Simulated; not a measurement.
# Layer-resolved density of states of Y/Ir(100)

The density of states of Y/Ir(100), projected onto the atoms of each layer (PBE-D3(BJ), 6 × 6 k-points in the plane). Symbols along the top name the layers, the dashed line is the Fermi level. The brightest or darkest 1 % of values share one colour.

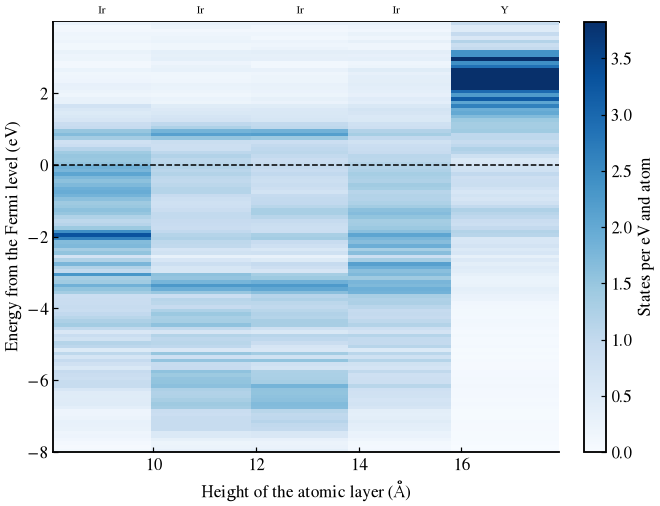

Within 1 eV of the Fermi level the Ir layer at 9.0 Å has the most states, 1.56 per eV and atom, and the Y layer at 16.8 Å (one atom a cell, where full layers have four) the fewest, 0.89. There is one Y atom to 29.5 Å² of surface. Y sits on the upper face alone, at bridge sites; whether it would rather sit elsewhere isn't told here. The lower face is bare. Spin–orbit coupling is left out.

Values given without a source come from calculations.

Measured cost: 12 min on 4 threads of Arm Neoverse V1, shared host (relaxation of atoms and DOS, PBE-D3(BJ), YIr16, 17 atoms, k-mesh 6×6×1, cutoff 420 eV).
